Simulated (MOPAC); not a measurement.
**Frequency calculation, with input and output: AlH2SBr**

The run: frequency calculation of AlH2SBr, SMILES [SH][AlH][Br]. Method and program: MNDOD, closed shell (MOPAC 23.2.5).

The geometry was optimised with MNDOD.

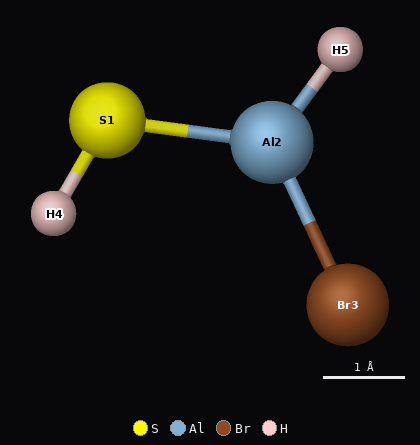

The structure (ball-and-stick view, seen on its broad side; atoms are numbered from 1 in the order of the input). Sticks mark near contacts. Bond lengths as drawn: Al–Br 2.25 Å, Al–H 1.44 Å, Al–S 2.07 Å and H–S 1.34 Å.

Input (albrh2s.mop):
```
mndod thermo(200,600,200) force aux(precision=9) threads=1
AlBrH2S, MNDOD

S     -1.614811 +1     0.000700 +1     0.297574 +1
Al     0.449460 +1     0.110118 +1     0.341906 +1
Br     1.725052 +1    -0.355192 +1    -1.450232 +1
H     -2.072425 +1    -0.373989 +1    -0.907694 +1
H      1.084662 +1     0.499168 +1     1.570662 +1
```

Machine: 1 thread of Arm Neoverse N1, 98 GiB of memory available, shared host.

Launched with:
```bash
mopac albrh2s.mop
```

What the program printed:
```
MOPAC v23.2.5
MNDOD CALCULATION RESULTS

 *  MNDOD      - The MNDOD Hamiltonian to be used
 *  FORCE      - FORCE CALCULATION SPECIFIED
 *  THREADS=1  - MULTI-THREADING NOT USED
 *  AUX        - OUTPUT AUXILIARY INFORMATION
 *  THERMO     - THERMODYNAMIC QUANTITIES TO BE CALCULATED
mndod thermo(200,600,200) force aux(precision=9) threads=1
 AlBrH2S, MNDOD

   ATOM   CHEMICAL          X               Y               Z
  NUMBER   SYMBOL      (ANGSTROMS)     (ANGSTROMS)     (ANGSTROMS)

     1       S         -1.61481100  *   0.00070000  *   0.29757400  *
     2      Al          0.44946000  *   0.11011800  *   0.34190600  *
     3      Br          1.72505200  *  -0.35519200  *  -1.45023200  *
     4       H         -2.07242500  *  -0.37398900  *  -0.90769400  *
     5       H          1.08466200  *   0.49916800  *   1.57066200  *

          CARTESIAN COORDINATES

    NO.       ATOM           X           Y           Z

     1         S         -1.6148      0.0007      0.2976
     2        Al          0.4495      0.1101      0.3419
     3        Br          1.7251     -0.3552     -1.4502
     4         H         -2.0724     -0.3740     -0.9077
     5         H          1.0847      0.4992      1.5707

           Empirical Formula: H2 S Al Br  =     5 atoms

      MOLECULAR POINT GROUP   :   Cs

      RHF CALCULATION, NO. OF DOUBLY OCCUPIED LEVELS = 9

          HEAT OF FORMATION =     -67.540900 KCALS/MOLE

          CARTESIAN COORDINATE DERIVATIVES

   NUMBER  ATOM         X            Y            Z

     1       S      0.006739     0.022539    -0.000259
     2      Al     -0.007015     0.004270     0.019093
     3      Br     -0.013276    -0.007783    -0.004017
     4       H     -0.006047    -0.003520    -0.004432
     5       H      0.019599    -0.015507    -0.010384

 DIPOLE           X         Y         Z       TOTAL
 POINT-CHG.    -2.238    -0.158     0.000     2.244
 HYBRID         0.625     0.505     0.000     0.804
 SUM           -1.612     0.347     0.001     1.649

          GRADIENT NORM =   0.04516

          MOLECULAR WEIGHT =  140.96

          ROTATIONAL CONSTANTS IN CM(-1)

          A =    0.56674512   B =    0.04772671   C =    0.04401972

           PRINCIPAL MOMENTS OF INERTIA IN UNITS OF 10**(-40)*GRAM-CM**2

          A =       49.3943   B =      586.5477   C =      635.9420

          ORIENTATION OF MOLECULE IN FORCE CALCULATION

    NO.       ATOM         X         Y         Z

     1          S      -2.2700   -1.0739    0.0000
     2         Al      -0.2024   -1.0739    0.0000
     3         Br       1.0081    0.8209    0.0000
     4          H      -2.7726    0.1710   -0.0003
     5          H       0.4787   -2.3391   -0.0005

    FIRST DERIVATIVES WILL BE USED IN THE CALCULATION OF SECOND DERIVATIVES

          ESTIMATED TIME TO COMPLETE CALCULATION =        0.23 SECONDS

    FOR POINT-GROUP Cs   THERE ARE   2 UNIQUE SYMMETRY FUNCTIONS.

 STEP:   1 TIME =     0.01 SECS, INTEGRAL =      0.01 TIME LEFT: 172799.99
 STEP:   2 TIME =     0.02 SECS, INTEGRAL =      0.02 TIME LEFT: 172799.98
 STEP:   3 TIME =     0.01 SECS, INTEGRAL =      0.03 TIME LEFT: 172799.97
 STEP:   4 TIME =     0.02 SECS, INTEGRAL =      0.05 TIME LEFT: 172799.95
 STEP:   5 TIME =     0.01 SECS, INTEGRAL =      0.05 TIME LEFT: 172799.95
 STEP:   6 TIME =     0.01 SECS, INTEGRAL =      0.06 TIME LEFT: 172799.94
 STEP:   7 TIME =     0.02 SECS, INTEGRAL =      0.08 TIME LEFT: 172799.92
 STEP:   8 TIME =     0.01 SECS, INTEGRAL =      0.09 TIME LEFT: 172799.91
 STEP:   9 TIME =     0.01 SECS, INTEGRAL =      0.09 TIME LEFT: 172799.91
 STEP:  10 TIME =     0.02 SECS, INTEGRAL =      0.11 TIME LEFT: 172799.89
 STEP:  11 TIME =     0.01 SECS, INTEGRAL =      0.12 TIME LEFT: 172799.88
 STEP:  12 TIME =     0.01 SECS, INTEGRAL =      0.12 TIME LEFT: 172799.88
 STEP:  13 TIME =     0.02 SECS, INTEGRAL =      0.14 TIME LEFT: 172799.86
 STEP:  14 TIME =     0.01 SECS, INTEGRAL =      0.15 TIME LEFT: 172799.85
 STEP:  15 TIME =     0.01 SECS, INTEGRAL =      0.16 TIME LEFT: 172799.84

(To convert to Hartree/Bohr^2, multiply by (10^(-21) x N x a0^2)/(4.184 x 627.51) =  0.0642)

           FORCE MATRIX IN MILLIDYNES/ANGSTROM

                  S  1      Al  2      Br  3       H  4       H  5
 ------------------------------------------------------------------
     S    1   6.291552
    Al    2   2.741912   5.437319
    Br    3   0.265710   2.037987   2.404977
     H    4   4.870637   0.264215   0.021593   5.004365
     H    5   0.202929   2.180309   0.214886   0.052793   2.391131

          HEAT OF FORMATION =     -67.540900 KCALS/MOLE

          ZERO POINT ENERGY      11.764 KCAL/MOL

           NORMAL COORDINATE ANALYSIS (Total motion = 1 Angstrom)

   Root No.       1         2         3         4         5         6         7         8

                 1 A'      1 A"      2 A'      2 A"      3 A'      4 A'      5 A'      6 A'

                 129.7     283.2     394.7     515.6     578.8     630.2     723.0    2029.7

           1    0.1044   -0.0000    0.1352    0.0000   -0.0666   -0.0752    0.0018    0.0007
           2    0.1477    0.0000    0.0084   -0.0000   -0.0177    0.0199    0.0167   -0.0008
           3    0.0000   -0.0421   -0.0000    0.0042    0.0000   -0.0000    0.0000   -0.0000
           4    0.1042    0.0000    0.0232   -0.0000    0.0632    0.1311   -0.0177    0.0163
           5   -0.1291   -0.0000    0.2654    0.0000    0.0397    0.0038   -0.0190   -0.0291
           6   -0.0000    0.0490    0.0000   -0.0521   -0.0000   -0.0000    0.0000    0.0000
           7   -0.0824   -0.0000   -0.0586    0.0000   -0.0042   -0.0053    0.0009   -0.0001
           8   -0.0171    0.0000   -0.0937   -0.0000   -0.0109   -0.0052   -0.0032   -0.0004
           9   -0.0000   -0.0075   -0.0000    0.0041   -0.0000    0.0000   -0.0000   -0.0000
          10    0.3349    0.0000   -0.2367    0.0000    0.4923   -0.5797   -0.2549    0.0085
          11    0.2428   -0.0000   -0.1460   -0.0000    0.2230   -0.2037   -0.0946   -0.0010
          12   -0.0000    0.7610    0.0000    0.2312    0.0000   -0.0000    0.0000   -0.0000
          13    0.0857   -0.0000   -0.0443    0.0000    0.2666   -0.1176    0.5997   -0.4617
          14   -0.1296    0.0000    0.2047   -0.0000    0.1468   -0.1217    0.3249    0.8379
          15    0.0000   -0.1404   -0.0000    0.7084   -0.0000    0.0000    0.0000    0.0001

   Root No.       9

                 7 A'

                2944.7

           1    0.0115
           2   -0.0274
           3   -0.0000
           4    0.0008
           5   -0.0007
           6    0.0000
           7    0.0000
           8   -0.0000
           9   -0.0000
          10   -0.3847
          11    0.8869
          12    0.0000
          13   -0.0015
          14    0.0020
          15    0.0000

           MASS-WEIGHTED COORDINATE ANALYSIS (NORMAL COORDINATES)

   Root No.       1         2         3         4         5         6         7         8

                 1 A'      1 A"      2 A'      2 A"      3 A'      4 A'      5 A'      6 A'

                 129.7     283.2     394.7     515.6     578.8     630.2     723.0    2029.7

           1    0.3697   -0.0000    0.4035    0.0000   -0.4501   -0.4115    0.0137    0.0040
           2    0.5233    0.0000    0.0251   -0.0000   -0.1200    0.1090    0.1251   -0.0046
           3    0.0000   -0.2792   -0.0000    0.0299    0.0000   -0.0000    0.0000   -0.0000
           4    0.3388    0.0000    0.0635   -0.0000    0.3920    0.6576   -0.1219    0.0868
           5   -0.4197   -0.0000    0.7264    0.0000    0.2461    0.0189   -0.1305   -0.1546
           6   -0.0000    0.2982    0.0000   -0.3397   -0.0000   -0.0000    0.0000    0.0001
           7   -0.4608   -0.0000   -0.2758    0.0000   -0.0449   -0.0455    0.0107   -0.0006
           8   -0.0955    0.0000   -0.4415   -0.0000   -0.1168   -0.0446   -0.0377   -0.0039
           9   -0.0000   -0.0784   -0.0000    0.0454   -0.0000    0.0000   -0.0000   -0.0000
          10    0.2104    0.0000   -0.1252    0.0000    0.5903   -0.5621   -0.3385    0.0087
          11    0.1526   -0.0000   -0.0772   -0.0000    0.2674   -0.1976   -0.1256   -0.0011
          12   -0.0000    0.8943    0.0000    0.2913    0.0000   -0.0000    0.0000   -0.0000
          13    0.0538   -0.0000   -0.0234    0.0000    0.3197   -0.1140    0.7964   -0.4750
          14   -0.0814    0.0000    0.1083   -0.0000    0.1761   -0.1180    0.4315    0.8619
          15    0.0000   -0.1650   -0.0000    0.8926   -0.0000    0.0000    0.0000    0.0001

   Root No.       9

                 7 A'

                2944.7

           1    0.0661
           2   -0.1574
           3   -0.0000
           4    0.0040
           5   -0.0034
           6    0.0000
           7    0.0000
           8   -0.0000
           9   -0.0000
          10   -0.3921
          11    0.9039
          12    0.0000
          13   -0.0016
          14    0.0020
          15    0.0000

          DESCRIPTION OF VIBRATIONS

 VIBRATION          1    1A'         ATOM PAIR     ENERGY CONTRIBUTION    RADIAL
 FREQUENCY           129.70         S 1 -- Al2         +41.7% (238.4%)      0.1%
 TRANSITION DIPOLE   0.7381         Al2 -- Br3         +29.6% (200.9%)      3.3%
 TRAVEL (Ang.)       0.2116         Al2 -- H 5         +15.0% (143.3%)     95.8%
 REDUCED MASS       11.6100         S 1 -- H 4         +13.7% (136.8%)     49.6%
 EFFECTIVE MASS    139.3017
 FORCE CONSTANT      0.1151

 VIBRATION          2    1A"         ATOM PAIR     ENERGY CONTRIBUTION    RADIAL
 FREQUENCY           283.22         S 1 -- H 4         +75.0% ( 99.4%)      0.0%
 TRANSITION DIPOLE   0.7764         Al2 -- H 5         +16.5% ( 46.6%)      0.0%
 TRAVEL (Ang.)       0.4747         S 1 -- Al2          +5.0% ( 25.8%)      0.0%
 REDUCED MASS        1.0566         Al2 -- Br3          +3.4% ( 21.2%)      0.0%
 EFFECTIVE MASS      3.9016
 FORCE CONSTANT      0.0499

 VIBRATION          3    2A'         ATOM PAIR     ENERGY CONTRIBUTION    RADIAL
 FREQUENCY           394.74         Al2 -- Br3         +42.8% (106.6%)     92.1%
 TRANSITION DIPOLE   2.3957         S 1 -- Al2         +32.4% ( 92.8%)     19.0%
 TRAVEL (Ang.)       0.1091         Al2 -- H 5         +16.1% ( 65.5%)     64.9%
 REDUCED MASS       14.3515         S 1 -- H 4          +8.7% ( 48.1%)      3.7%
 EFFECTIVE MASS     44.1319
 FORCE CONSTANT      1.3174

 VIBRATION          4    2A"         ATOM PAIR     ENERGY CONTRIBUTION    RADIAL
 FREQUENCY           515.60         Al2 -- H 5         +93.3% ( 92.3%)      0.0%
 TRANSITION DIPOLE   1.1206         S 1 -- H 4          +2.9% ( 16.4%)      0.0%
 TRAVEL (Ang.)       0.3604         S 1 -- Al2          +1.9% ( 13.0%)      0.0%
 REDUCED MASS        1.0067         Al2 -- Br3          +1.9% ( 13.0%)      0.0%
 EFFECTIVE MASS      2.3420
 FORCE CONSTANT      0.1577

 VIBRATION          5    3A'         ATOM PAIR     ENERGY CONTRIBUTION    RADIAL
 FREQUENCY           578.80         S 1 -- H 4         +39.8% ( 77.3%)      0.1%
 TRANSITION DIPOLE   0.6170         S 1 -- Al2         +28.7% ( 65.7%)     84.1%
 TRAVEL (Ang.)       0.1983         Al2 -- H 5         +19.4% ( 53.9%)      7.4%
 REDUCED MASS        2.9636         Al2 -- Br3         +12.1% ( 42.6%)     90.7%
 EFFECTIVE MASS     14.2296
 FORCE CONSTANT      0.5849

 VIBRATION          6    4A'         ATOM PAIR     ENERGY CONTRIBUTION    RADIAL
 FREQUENCY           630.20         S 1 -- Al2         +37.8% ( 78.4%)     99.3%
 TRANSITION DIPOLE   1.6481         S 1 -- H 4         +24.4% ( 63.0%)     44.5%
 TRAVEL (Ang.)       0.1310         Al2 -- H 5         +19.5% ( 56.3%)      9.8%
 REDUCED MASS        6.2352         Al2 -- Br3         +18.3% ( 54.5%)     37.4%
 EFFECTIVE MASS     18.3797
 FORCE CONSTANT      1.4588

 VIBRATION          7    5A'         ATOM PAIR     ENERGY CONTRIBUTION    RADIAL
 FREQUENCY           723.05         Al2 -- H 5         +85.5% ( 89.8%)      0.3%
 TRANSITION DIPOLE   1.4227         S 1 -- H 4         +10.8% ( 31.9%)      5.4%
 TRAVEL (Ang.)       0.3572         S 1 -- Al2          +2.4% ( 15.0%)     22.0%
 REDUCED MASS        0.7311         Al2 -- Br3          +1.4% ( 11.4%)     85.4%
 EFFECTIVE MASS      1.8361
 FORCE CONSTANT      0.2252

 VIBRATION          8    6A'         ATOM PAIR     ENERGY CONTRIBUTION    RADIAL
 FREQUENCY          2029.68         Al2 -- H 5         +99.7% (100.0%)    100.0%
 TRANSITION DIPOLE   0.9518         Al2 -- Br3          +0.2% (  4.2%)     21.1%
 TRAVEL (Ang.)       0.1849         S 1 -- Al2          +0.2% (  4.2%)     23.4%
 REDUCED MASS        0.9719
 EFFECTIVE MASS      1.3031
 FORCE CONSTANT      2.3589

 VIBRATION          9    7A'         ATOM PAIR     ENERGY CONTRIBUTION    RADIAL
 FREQUENCY          2944.75         S 1 -- H 4         +99.9% (100.0%)     99.9%
 TRANSITION DIPOLE   0.3529
 TRAVEL (Ang.)       0.1531
 REDUCED MASS        0.9772
 EFFECTIVE MASS      1.3020
 FORCE CONSTANT      4.9920

      SYMMETRY NUMBER FOR POINT-GROUP Cs  =  1

          SYSTEM IS A GROUND STATE

 AlBrH2S, MNDOD

          MOLECULE IS NOT LINEAR

          THERE ARE  9 GENUINE VIBRATIONS IN THIS SYSTEM
          THIS THERMODYNAMICS CALCULATION IS LIMITED TO
          MOLECULES WHICH HAVE NO INTERNAL ROTATIONS

                    CALCULATED THERMODYNAMIC PROPERTIES
                                          *
   TEMP. (K)   PARTITION FUNCTION   H.O.F.    ENTHALPY  HEAT CAPACITY ENTROPY
                                   KCAL/MOL   CAL/MOLE    CAL/K/MOL  CAL/K/MOL

 298.00  VIB.     0.4262D+01                  1296.8542     9.1651     7.2329
         ROT.     0.1531D+06                   888.3052     2.9809    26.7070
         INT.     0.6527D+06                  2185.1594    12.1459    33.9399
         TRA.     0.1618D+28                  1480.5087     4.9681    40.7391
         TOT.                      -67.541    3665.6681    17.1141    74.6790

 200.00  VIB.     0.2131D+01                   526.1578     6.3329     4.1345
         ROT.     0.8420D+05                   596.1780     2.9809    25.5182
         INT.     0.1794D+06                  1122.3358     9.3138    29.6527
         TRA.     0.8897D+27                   993.6300     4.9681    38.7580
         TOT.                      -69.091    2115.9658    14.2819    68.4107

 400.00  VIB.     0.9046D+01                  2329.0217    10.9246    10.1991
         ROT.     0.2381D+06                  1192.3560     2.9809    27.5844
         INT.     0.2154D+07                  3521.3777    13.9055    37.7835
         TRA.     0.2516D+28                  1987.2600     4.9681    42.2016
         TOT.                      -65.698    5508.6377    18.8736    79.9851

 600.00  VIB.     0.3662D+02                  4725.1671    12.8366    15.0309
         ROT.     0.4375D+06                  1788.5340     2.9809    28.7931
         INT.     0.1602D+08                  6513.7011    15.8175    43.8239
         TRA.     0.4623D+28                  2980.8900     4.9681    44.2159
         TOT.                      -61.712    9494.5911    20.7857    88.0399

   *: NOTE: HEATS OF FORMATION ARE RELATIVE TO THE
            ELEMENTS IN THEIR STANDARD STATE AT 298K
              (=  Standard Enthalpy of Formation).

            Hvib:  Zero-point energy is not included.
                   frequencies of less than zero cm-1 are not included.
            Hrot = (3/2)RT
            Htra = (3/2)RT + pV = (5/2)RT

            Heat capacity is Cp, not Cv

           FORCE CONSTANT IN CARTESIAN COORDINATES (Millidynes/A)

    ATOM   CHEMICAL       X               Y               Z
   NUMBER   SYMBOL  FORCE CONSTANT  FORCE CONSTANT  FORCE CONSTANT

      1       S        3.794300        4.484492        0.118621
      2      Al        4.208394        3.387981        0.595058
      3      Br        0.799158        1.727790        0.048790
      4       H        0.973043        4.236246        0.052083
      5       H        0.772180        1.885457        0.127369

 *                    *
 * JOB ENDED NORMALLY *
 *                    *

 TOTAL JOB TIME:             0.17 SECONDS

 == MOPAC DONE ==
```

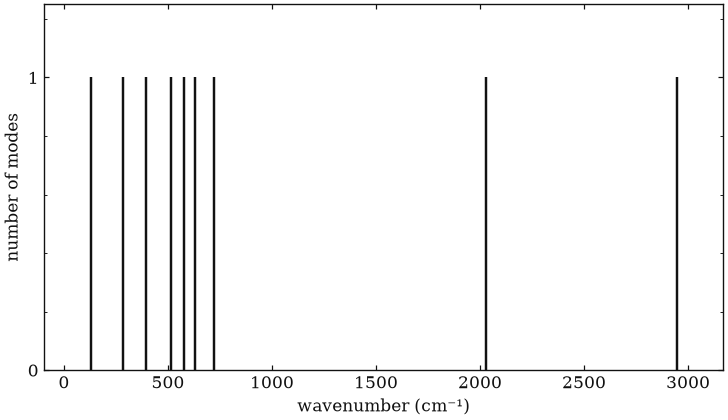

Harmonic vibrational wavenumbers from the force constants; neighbouring modes closer than 13 cm⁻¹ are counted in one stick. 9 modes from 130 to 2945 cm⁻¹, none imaginary.

Key numbers:

```json
{"quantity": "outcome", "value": "converged"}
{"quantity": "heat of formation", "value": "−67.54 kcal/mol"}
{"quantity": "basis functions", "value": "29"}
{"quantity": "zero-point energy", "value": "0.018747 hartree"}
{"quantity": "wavenumbers, lowest and highest", "value": "130 and 2945 cm⁻¹"}
{"quantity": "peak memory", "value": "0.072 GiB"}
```

MOPAC's energies along a path are heats of formation.
